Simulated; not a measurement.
# CsRe: which structure is lowest, part 4 of 4

Aim: relax 2 candidate structures of CsRe by the same steps and rank them by energy.

DFT PBE, scalar-relativistic, plane waves, PAW. The steps go on from the part before.

## 9. Changing settings: chi_scale 0.0

input.yaml

```yaml
crystal:
  lattice:
    - [3.9455260748, 0.0, 0.0]
    - [0.0, 3.9455260748, 0.0]
    - [0.0, 0.0, 3.9455260748]
  atoms:
    - { symbol: Cs, position: [0.0, 0.0, 0.0] }
    - { symbol: Re, position: [0.5, 0.5, 0.5] }
basis:
  ecutwfc: 420
kpoints:
  mp_grid: { grid: [14, 14, 14] }
hamiltonian:
  xc: pbe
scf:
  occupations: { method: gaussian, width: 0.1 }
  initial_density: { chi_scale: 0.0 }
output:
  forces: true
  eigenvalues: true
  stress: true
relax:
  adjacent_minimum: "off"
  f_tol: 0.01
  max_steps: 80
  cell: { stress_tol: 0.05 }
```

Launch:

```bash
dft run input.yaml --threads 1 --pin off --max-ram 2560MiB --backend cpu --events-out ev --progress --plain --runs-dir out
```

The log of the run (excerpt; [...] marks lines left out):

```text
Warning: RAYON_NUM_THREADS=1 ignored (pool sized by the plan → 1); use --threads N
[...]
Pseudopotentials: kind: paw
Pseudopotential: Cs, paw, valence charge 9, recommended cutoff 420 eV (normal), Cs.paw
Pseudopotential: Re, paw, valence charge 15, recommended cutoff 420 eV (normal), Re.paw
Functional definition: PBE
[...]
Crystal: 2 atoms, lattice volume = 61.421 Å³
[...]
  F+E_penalty+E_count = -16532.08314947 eV   max|allowed force component| = 9.549e-30 eV/Å   (the final SCF, on the basis selected at the relaxed cell)
  cell:  # Å, volume = 48.7007 Å³
    - [3.651839989537453, -4.012354050806742e-34, 2.8086478355647184e-33]
    - [-4.012354050806742e-34, 3.651839989537453, -2.0543252740130515e-33]
    - [3.322229154067982e-33, -2.0543252740130515e-33, 3.651839989537453]
  atoms:
    - { symbol: Cs, position: [-2.03387531833055e-36, 2.0338753183777196e-36, 2.0338753183934432e-36] }
    - { symbol: Re, position: [0.5, 0.5, 0.5] }
```

Run time: 28 s. Hardware: 1 thread of Intel Xeon 6975P-C (Granite Rapids), shared host; peak memory 0.47 GiB.

```
    run     ending  energy change  pressure (GPa)  gap (eV)  force (eV/Å)  cycles  time
 step 8  converged              0             0.0      0.00          0.00       -  20 s
variant  converged   0.0 meV/atom             0.0      0.00          0.00       -  28 s
```

The changed start doesn't alter the result here (within 0.5 meV/atom).

## 10. Relaxation repeated (candidate B)

input.yaml

```yaml
crystal:
  lattice:
    - [3.6518405917, 0.0, 0.0]
    - [0.0, 3.6518405917, 0.0]
    - [0.0, 0.0, 3.6518405917]
  atoms:
    - { symbol: Cs, position: [0.0, 0.0, 0.0] }
    - { symbol: Re, position: [0.5, 0.5, 0.5] }
basis:
  ecutwfc: 420
kpoints:
  mp_grid: { grid: [16, 16, 16] }
hamiltonian:
  xc: pbe
scf:
  occupations: { method: gaussian, width: 0.1 }
output:
  forces: true
  stress: true
  eigenvalues: true
relax:
  adjacent_minimum: "off"
  f_tol: 0.01
  max_steps: 80
  cell: { stress_tol: 0.05 }
```

Launch:

```bash
dft run input.yaml --threads 1 --pin off --max-ram 2560MiB --backend cpu --events-out ev --progress --plain --runs-dir out
```

The log of the run (excerpt; [...] marks lines left out):

```text
Warning: RAYON_NUM_THREADS=1 ignored (pool sized by the plan → 1); use --threads N
[...]
Pseudopotentials: kind: paw
Pseudopotential: Cs, paw, valence charge 9, recommended cutoff 420 eV (normal), Cs.paw
Pseudopotential: Re, paw, valence charge 15, recommended cutoff 420 eV (normal), Re.paw
Functional definition: PBE
[...]
Crystal: 2 atoms, lattice volume = 48.701 Å³
[...]
--- Relaxed structure (1 steps of the walk, 1 accepted, 1 SCFs on fresh bases) ---
  F+E_penalty+E_count = -16532.08458361 eV   max|allowed force component| = 2.311e-29 eV/Å   (the final SCF, on the basis selected at the relaxed cell)
  cell:  # Å, volume = 48.7007 Å³
    - [3.6518405917, 0.0, 0.0]
    - [0.0, 3.6518405917, 0.0]
    - [0.0, 0.0, 3.6518405917]
  atoms:
    - { symbol: Cs, position: [0.0, 0.0, 0.0] }
    - { symbol: Re, position: [0.5, 0.5, 0.5] }
```

It took 9.1 s on 1 thread of Intel Xeon 6975P-C (Granite Rapids), shared host; peak memory 0.47 GiB.

Step by step:

```
step  energy from step 1 (eV/cell)  largest force component (eV/Å)  pressure (GPa)  volume (Å³)
   1                        0.0000                          0.0000            0.00        48.70
   2                        0.0000                          0.0000            0.00        48.70
```

Step 1 is the start. Step 2 repeats the geometry before it on a plane-wave basis chosen anew for that cell, so its energy need not be comparable with the rows above.

|  | before | after | change |
| --- | --- | --- | --- |
| a (Å) | 3.652 | 3.652 | 0.0 % |
| b (Å) | 3.652 | 3.652 | 0.0 % |
| c (Å) | 3.652 | 3.652 | 0.0 % |
| volume (Å³/atom) | 24.35 | 24.35 | 0.0 % |
| shortest distance (Å) | 3.163 | 3.163 | 0.0 % |
| space group (0.01 Å) | Pm-3m | Pm-3m | same |

Forces and stress were held to the start's 48 operations: a distortion of lower symmetry was not tested.

## 11. Ranking

This closing draws on all 4 parts.

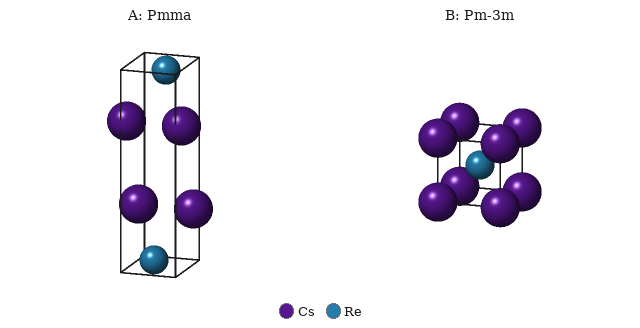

The relaxed structures, one cell each, at one scale.

Formation energies count from the elements, computed with the same settings in runs not shown here.

Rows marked E are candidates relaxed earlier by the same steps.

```
candidate                                   start  space group at the end  atoms  volume (Å³/atom)  energy above the lowest (meV/atom)  gap on the mesh (eV)  formation energy (eV/atom)
       E1                 MnP type (Pnma, No. 62)                    Pnma      8             40.53                                 0.0                  0.00                      +1.331
        A          AuCd (B19) type (Pmma, No. 51)                    Pmma      4             37.11                                21.5                  0.00                      +1.353
        B  caesium chloride type (Pm-3m, No. 221)                   Pm-3m      2             24.35                              2052.3                  0.00                      +3.384
```

In words: E1 (Pnma) is lowest, 21 meV/atom under A. Other structures, not tried here, may lie lower. The lowest formation energy here, +1.33 eV/atom, is positive, so the elements lie lower than the structures tried; another structure of the compound can lie lower. The runs treat Re without spin-orbit coupling.
